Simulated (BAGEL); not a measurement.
**HF/3-21G (density fitting with qzvpp-jkfit) run of BH4N (BH2(NH2))**

What is the vertical ionisation energy of BH4N (BH2(NH2)) at HF/3-21G (density fitting with qzvpp-jkfit)? 

The results are computed with BAGEL 1.2.2.

### Step 1. The structure to begin with

BH4N: 6 atoms, total charge 0, spin state singlet. SMILES: `[H]B([H])N`. Geometry: a GFN2-xTB relaxation, a rough one for these elements and not checked as a minimum.

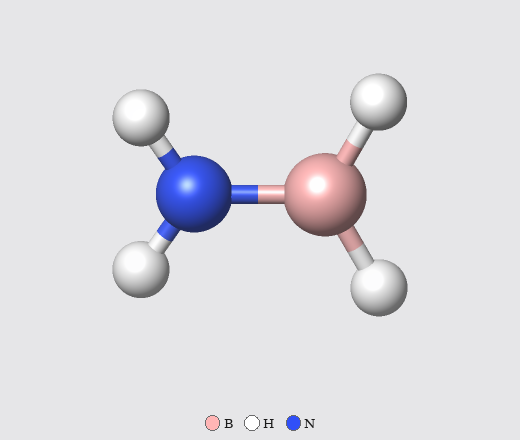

Viewed from a chosen angle; boron pink, hydrogen white, nitrogen blue.

### Step 2. The energy at HF/3-21G (density fitting with qzvpp-jkfit)

Input file input.json:

```json
{ "bagel": [

{
  "title": "molecule",
  "basis": "3-21g",
  "df_basis": "qzvpp-jkfit",
  "angstrom": "true",
  "geometry": [
    { "atom": "B", "xyz": [       0.341950,       0.595150,       0.003650 ] },
    { "atom": "H", "xyz": [       1.330110,       0.674300,       0.627440 ] },
    { "atom": "H", "xyz": [      -0.078600,       1.496820,      -0.614110 ] },
    { "atom": "N", "xyz": [      -0.345390,      -0.598720,      -0.003870 ] },
    { "atom": "H", "xyz": [      -1.199300,      -0.750580,      -0.515060 ] },
    { "atom": "H", "xyz": [      -0.048780,      -1.416960,       0.501960 ] }
  ]
},

{ "title": "hf" },

{ "title": "print", "file": "orbitals.molden", "orbitals": "true" }

]}
```

Started as:

```
$ BAGEL_NUM_THREADS=1 BAGEL input.json > input.out
```

What it wrote:

```text
* using 1 threads per process

  ===============================================================
  ===============================================================

  *** Geometry ***

  { "atom" : "B", "xyz" : [      0.646192,      1.124671,      0.006898 ] },
  { "atom" : "H", "xyz" : [      2.513544,      1.274242,      1.185690 ] },
  { "atom" : "H", "xyz" : [     -0.148532,      2.828580,     -1.160500 ] },
  { "atom" : "N", "xyz" : [     -0.652693,     -1.131417,     -0.007313 ] },
  { "atom" : "H", "xyz" : [     -2.266349,     -1.418391,     -0.973322 ] },
  { "atom" : "H", "xyz" : [     -0.092181,     -2.677666,      0.948567 ] },

  Number of auxiliary basis functions:      224

  Since a DF basis is specified, we compute 2- and 3-index integrals:
    o Being stored without compression. Storage requirement is 0.001 GB

  Number of basis functions:       26
  Number of electrons      :       16

    * METHOD: MOLECULE                             0.03

  *** RHF ***

  === Nuclear Repulsion ===
    32.5354765644

      * DIIS with orbital gradients will be used.

  === RHF iteration (3-21g) ===
      0        -80.97292481          0.03909502           0.00
      1        -81.02726575          0.01872767           0.00
      2        -81.04192327          0.00265664           0.00
      3        -81.04236960          0.00021181           0.00
      4        -81.04237444          0.00004531           0.00
      5        -81.04237472          0.00000690           0.00
      6        -81.04237472          0.00000169           0.00
      7        -81.04237472          0.00000025           0.00
      8        -81.04237472          0.00000010           0.00
      9        -81.04237472          0.00000003           0.00
     10        -81.04237472          0.00000001           0.00
    * SCF iteration converged.

    * Permanent dipole moment:
           (    0.404893,     0.702136,     0.004184) a.u.

    * METHOD: HF                                   0.05

    * METHOD: PRINT                                0.00

  ===============================================================
```

Run time: 0.24 s. Hardware: 1 thread of Arm Neoverse V2, shared host.

### Step 3. The doublet cation

Input file input.json:

```json
{ "bagel" : [

{
  "title" : "molecule",
  "basis" : "3-21g",
  "df_basis" : "qzvpp-jkfit",
  "angstrom" : true,
  "geometry" : [
    { "atom" : "B", "xyz" : [       0.341950,       0.595150,       0.003650 ] },
    { "atom" : "H", "xyz" : [       1.330110,       0.674300,       0.627440 ] },
    { "atom" : "H", "xyz" : [      -0.078600,       1.496820,      -0.614110 ] },
    { "atom" : "N", "xyz" : [      -0.345390,      -0.598720,      -0.003870 ] },
    { "atom" : "H", "xyz" : [      -1.199300,      -0.750580,      -0.515060 ] },
    { "atom" : "H", "xyz" : [      -0.048780,      -1.416960,       0.501960 ] }
  ]
},

{ "title" : "uhf", "charge" : 1, "nopen" : 1 },

{ "title" : "print", "file" : "orbitals.molden", "orbitals" : true }

]}
```

Started as:

```
$ BAGEL_NUM_THREADS=1 BAGEL input.json > input.out
```

What it wrote:

```text
* using 1 threads per process

  ===============================================================
  ===============================================================

  *** Geometry ***

  { "atom" : "B", "xyz" : [      0.646192,      1.124671,      0.006898 ] },
  { "atom" : "H", "xyz" : [      2.513544,      1.274242,      1.185690 ] },
  { "atom" : "H", "xyz" : [     -0.148532,      2.828580,     -1.160500 ] },
  { "atom" : "N", "xyz" : [     -0.652693,     -1.131417,     -0.007313 ] },
  { "atom" : "H", "xyz" : [     -2.266349,     -1.418391,     -0.973322 ] },
  { "atom" : "H", "xyz" : [     -0.092181,     -2.677666,      0.948567 ] },

  Number of auxiliary basis functions:      224

  Since a DF basis is specified, we compute 2- and 3-index integrals:
    o Being stored without compression. Storage requirement is 0.001 GB

  Number of basis functions:       26
  Number of electrons      :       16

    * METHOD: MOLECULE                             0.03

  *** Open-shell HF ***

  === Nuclear Repulsion ===
    32.5354765644

      * DIIS with orbital gradients will be used.

  === UHF iteration (3-21g) ===
      0        -80.52743920          0.07699225           0.00
      1        -80.59484179          0.04449881           0.00
      2        -80.61063716          0.02819077           0.00
      3        -80.61907112          0.00310028           0.00
      4        -80.61985810          0.00131212           0.00
      5        -80.61999281          0.00027935           0.00
      6        -80.61999841          0.00004618           0.00
      7        -80.61999888          0.00001941           0.00
      8        -80.61999913          0.00000682           0.00
      9        -80.61999923          0.00000496           0.00
     10        -80.61999931          0.00000349           0.00
     11        -80.61999940          0.00000241           0.00
     12        -80.61999944          0.00000136           0.00
     13        -80.61999944          0.00000094           0.00
     14        -80.61999944          0.00000068           0.00
     15        -80.61999944          0.00000047           0.00
     16        -80.61999944          0.00000030           0.00
     17        -80.61999944          0.00000017           0.00
     18        -80.61999944          0.00000008           0.00
     19        -80.61999944          0.00000006           0.00
     20        -80.61999944          0.00000005           0.00
     21        -80.61999944          0.00000003           0.00
     22        -80.61999944          0.00000001           0.00
     23        -80.61999944          0.00000001           0.00
    * SCF iteration converged.

    * S^2 (UHF) is 0.7751

    * Permanent dipole moment:
           (   -0.285969,    -0.490960,    -0.005086) a.u.

    * METHOD: UHF                                  0.12

    * METHOD: PRINT                                0.00

  ===============================================================
```

Wall time 0.32 s (1 thread of Arm Neoverse V2, shared host).

### Step 4. Results

At HF/3-21G (density fitting with qzvpp-jkfit):

| quantity | value |
| --- | --- |
| singlet BH4N: total energy | -81.04237 Eh |
| singlet BH4N: dipole moment | 2.06 D |
| singlet BH4N: HOMO energy | -11.86 eV |
| singlet BH4N: LUMO energy | 4.79 eV |
| singlet BH4N: HOMO–LUMO gap | 16.64 eV |
| doublet cation: total energy | -80.62000 Eh |
| doublet cation: ⟨S²⟩ | 0.775 |
| vertical ionisation energy (to the doublet cation) | 11.493 eV |

**Reading.** Removing an electron at fixed nuclei costs 11.49 eV (1109 kJ/mol). −ε(HOMO) before ionisation, 11.86 eV, is 0.36 eV above this ionisation energy.
